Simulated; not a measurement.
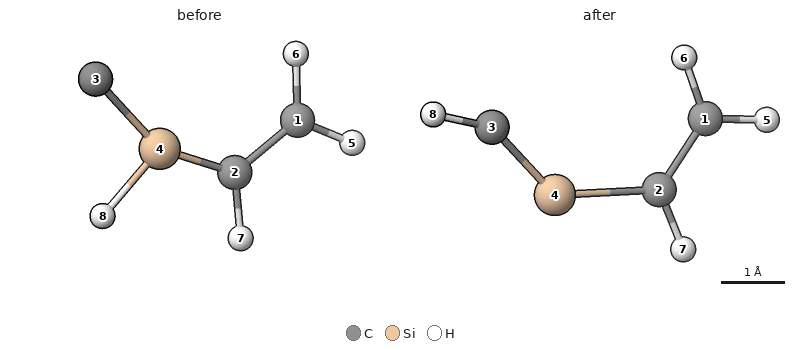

The structure of C₃H₄Si before (left) and after (right) a relaxation, at one scale.

The picture is a ball-and-stick view, seen at a tilt.



The calculation used an electronic-structure code, RKS PBE-D4/def2-SVP. (force threshold 0.03 eV/Å; at most 250 steps)

**What changed between the two?**

Over 19 accepted moves (20 points after the start) the energy falls by 137.3 kcal/mol. Largest force component: 16 eV/Å at the start, 0.0085 eV/Å at the end. The line search rejected the trial step at point 6 of the run, counted from 0. The atom that moves furthest after the best rigid fit is H8 (2.17 Å). By element the largest moves are H 2.17 Å, C 0.78 Å, Si 0.75 Å. Near-neighbour distances that change, for instance: Si4–H8 1.420 → 2.658 Å, C3–H8 2.249 → 1.097 Å, C2–Si4 1.437 → 1.861 Å, C1–Si4 2.464 → 2.851 Å. New bonds form: C3–H8 (2.25 → 1.10 Å). Bonds break: Si4–H8 (1.42 → 2.66 Å). Bond angles that change, for instance: C2–Si4–C3 153.8° → 135.8°. Cost: 18 s on 2 threads of AMD EPYC 7B13 (shared host).
